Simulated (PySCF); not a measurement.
# Two runs on C$_{2}$H$_{8}$AlAsS

System: C$_{2}$H$_{8}$AlAsS, SMILES C[S][AlH][AsH]C.
Method of the first run: TDDFT HF/def2-SVPD, vertical, gas phase, core orbitals frozen in the response (PySCF 2.14.0).

The geometry comes from this level: PBE0-D3(BJ)/def2-SVP. Text and figures count atoms from 1; the logs count them from 0 in places.

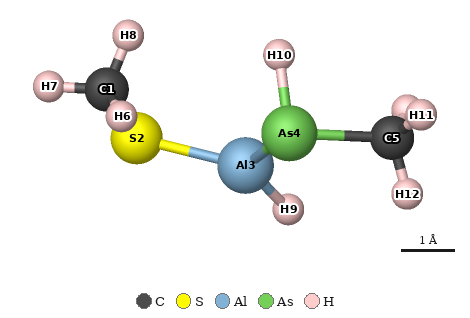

The input geometry (ball-and-stick view, seen at a tilt; atoms are numbered from 1 in the order of the input). Sticks mark near contacts.

### Input, the first run
```
{"job": {"kind": "uv", "xc": "HF", "basis": "def2-SVPD", "ip": true}, "charge": 0, "multiplicity": 1}
C     -2.805446    -0.029893     0.157610
S     -2.218310    -0.291550    -1.554433
Al    -0.059719    -0.483439    -1.305958
As     0.844254    -0.438308     0.949620
C      2.717733     0.028829     0.484878
H     -2.343129    -0.734049     0.863289
H     -3.890676    -0.197323     0.157072
H     -2.607822     0.999355     0.486688
H      0.785010    -0.731924    -2.627858
H      0.333949     0.990209     1.142169
H      3.251240     0.283663     1.411083
H      3.193658    -0.859949     0.047197
H      2.805046     0.863776    -0.221747
```

The first line tells a small driver script what to run in PySCF; the rest is the geometry in Å.

Command:
```bash
OMP_NUM_THREADS=1 python <driver script> task.json out
```

Hardware: 1 CPU thread, shared host.

### Output (the first run)
```
final grid: 102104 points
cycle   1  E = -2953.4924592915  dE = -5.791e-01  |g| = 3.842e-01  |ddm| = 3.813e+00
cycle   2  E = -2953.5513870025  dE = -5.893e-02  |g| = 1.603e-01  |ddm| = 7.486e-01
cycle   3  E = -2953.5597620408  dE = -8.375e-03  |g| = 4.662e-02  |ddm| = 3.386e-01
cycle   4  E = -2953.5609956538  dE = -1.234e-03  |g| = 8.376e-03  |ddm| = 1.305e-01
cycle   5  E = -2953.5610472139  dE = -5.156e-05  |g| = 3.186e-03  |ddm| = 2.739e-02
cycle   6  E = -2953.5610553692  dE = -8.155e-06  |g| = 1.001e-03  |ddm| = 1.078e-02
cycle   7  E = -2953.5610563445  dE = -9.753e-07  |g| = 2.480e-04  |ddm| = 4.201e-03
cycle   8  E = -2953.5610564019  dE = -5.735e-08  |g| = 7.321e-05  |ddm| = 1.023e-03
cycle   9  E = -2953.5610564061  dE = -4.230e-09  |g| = 2.572e-05  |ddm| = 2.387e-04
cycle  10  E = -2953.5610564068  dE = -6.239e-10  |g| = 8.146e-06  |ddm| = 1.040e-04
converged SCF energy = -2953.5610564068

Static polarisability (au): isotropic 104.315, principal 81.756 105.474 125.713

Singlet excitations
state   eV       nm        f      main configurations
  1   5.2626    235.6   0.01612   H->L 0.80
  2   5.7514    215.6   0.09120   H->L+1 0.33, H->L+2 0.32
  3   6.2557    198.2   0.06186   H-1->L 0.79
  4   6.4150    193.3   0.04248   H->L+3 0.22, H-1->L+3 0.18, H->L+1 0.14
  5   6.5526    189.2   0.09346   H-1->L+3 0.24, H->L+1 0.10, H->L+3 0.09
  6   6.7991    182.4   0.01542   H-2->L 0.40, H-3->L 0.31
  7   7.0314    176.3   0.07124   H-1->L+1 0.23, H-1->L+2 0.17, H-2->L 0.17
  8   7.1029    174.6   0.09448   H->L+7 0.15, H-3->L 0.14, H->L+2 0.09
  9   7.2826    170.2   0.20971   H-3->L 0.37, H-2->L 0.22
 10   7.6669    161.7   0.07832   H-2->L+1 0.33

Triplet excitations (Tamm-Dancoff, eV): 4.4067 4.9086 5.2225 5.6244
Vertical ionisation energy (delta-SCF) = 7.8586 eV
```

For the second run the input was changed thus:
```diff
-"xc": "HF"
+"xc": "LDA"
```

How does the second run compare with the first run?

The total energies belong to different methods, so their difference says nothing on which is more stable or more accurate. The HOMO goes from −9.03 to −5.85 eV. The LUMO goes from 1.43 to −2.21 eV. The dipole moment goes from 1.69 to 1.64 D. The lowest excitation goes from 5.26 to 3.87 eV. The strongest computed line goes from 7.28 to 4.37 eV (the strongest in each run, whichever transition that is). The method changes from HF to LDA. Exact exchange removes part of the self-interaction error of semilocal functionals, which pushes filled and empty levels apart. The SCF takes 12 iterations against 10.

### Output (the second run)
```
coarse grid: 50136 points
cycle   1  E = -2950.4890024180  dE = -6.945e-01  |g| = 5.620e-01  |ddm| = 4.217e+00
cycle   2  E = -2950.3447031623  dE =  1.443e-01  |g| = 8.688e-01  |ddm| = 1.738e+00
cycle   3  E = -2950.5589752375  dE = -2.143e-01  |g| = 1.720e-01  |ddm| = 1.197e+00
cycle   4  E = -2950.5686943400  dE = -9.719e-03  |g| = 2.962e-02  |ddm| = 3.007e-01
cycle   5  E = -2950.5689297843  dE = -2.354e-04  |g| = 1.615e-02  |ddm| = 6.969e-02
cycle   6  E = -2950.5690063132  dE = -7.653e-05  |g| = 4.144e-03  |ddm| = 2.588e-02
cycle   7  E = -2950.5690124006  dE = -6.087e-06  |g| = 8.813e-04  |ddm| = 7.139e-03
final grid: 102104 points
cycle   8  E = -2950.5689254070  dE =  3.409e-07  |g| = 1.436e-03  |ddm| = 7.411e-03
cycle   9  E = -2950.5689237508  dE =  1.656e-06  |g| = 2.620e-03  |ddm| = 6.058e-03
cycle  10  E = -2950.5689260923  dE = -2.341e-06  |g| = 3.003e-04  |ddm| = 3.762e-03
cycle  11  E = -2950.5689261157  dE = -2.339e-08  |g| = 2.873e-05  |ddm| = 3.844e-04
cycle  12  E = -2950.5689261159  dE = -2.256e-10  |g| = 8.634e-06  |ddm| = 5.532e-05
converged SCF energy = -2950.5689261159

Static polarisability (au): isotropic 118.124, principal 88.490 117.329 148.554

Singlet excitations
state   eV       nm        f      main configurations
  1   3.8740    320.0   0.01561   H->L 0.95
  2   4.3728    283.5   0.05645   H-1->L 0.91
  3   4.7939    258.6   0.05092   H->L+1 0.80, H-1->L+1 0.12
  4   4.8871    253.7   0.00530   H-2->L 0.52, H-1->L+1 0.27, H->L+2 0.20
  5   4.9332    251.3   0.03135   H->L+2 0.68, H-1->L+1 0.13
  6   4.9780    249.1   0.01974   H-1->L+1 0.37, H-2->L 0.35, H-1->L+2 0.09
  7   5.1191    242.2   0.02535   H-1->L+2 0.83, H-1->L+1 0.09
  8   5.2957    234.1   0.00645   H->L+3 0.77, H-3->L 0.21
  9   5.3274    232.7   0.00491   H-3->L 0.73, H->L+3 0.21
 10   5.6869    218.0   0.02552   H-1->L+3 0.87

Triplet excitations (Tamm-Dancoff, eV): 3.4844 3.6970 4.4436 4.6329
Vertical ionisation energy (delta-SCF) = 8.5688 eV
Vertical electron affinity (delta-SCF) = 0.0041 eV
```

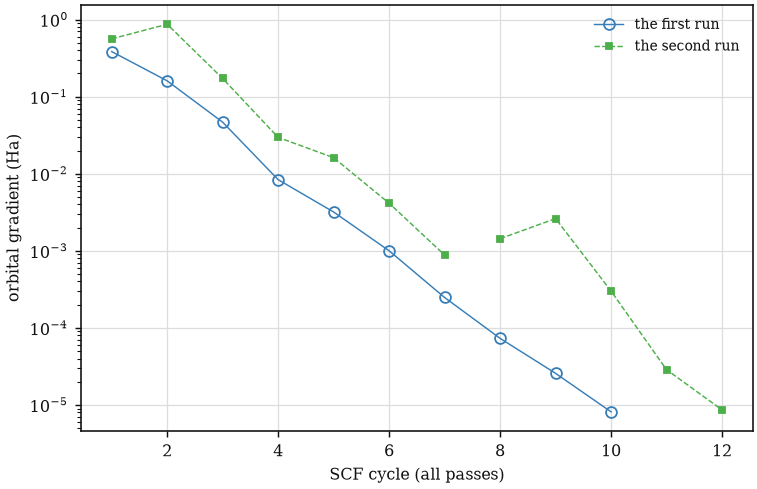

Convergence of the two runs: orbital gradient against the SCF cycle. A break in a curve parts two SCF passes (coarse and final grid). The first run takes 10 cycles in all, and the second run takes 12.

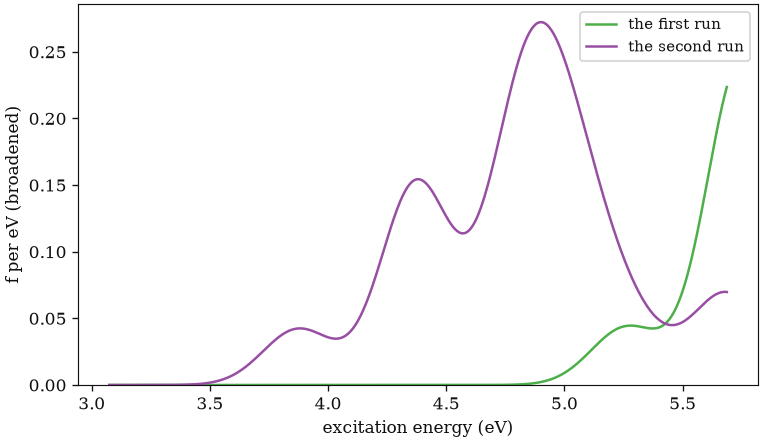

Absorption of the two runs from their computed states, each broadened by a Gaussian of 0.35 eV full width; the range ends where the shorter list of states ends.

### The two runs side by side

```tsv
quantity	the first run	the second run
outcome	converged	converged
total energy (hartree)	−2953.561056	−2950.568926
HOMO (eV)	−9.03	−5.85
LUMO (eV)	1.43	−2.21
dipole moment (D)	1.69	1.64
lowest excitation (eV)	5.26	3.87
SCF iterations	10	12
strongest computed line (eV)	7.28	4.37
basis functions	193	193
wall time (shared host)	32 s	2 min
```

For both runs: Spin–orbit coupling is left out, which matters for the heavy atoms.

Hardware for the timed runs behind this: one thread of Arm Neoverse V2. The machines were shared with other jobs.
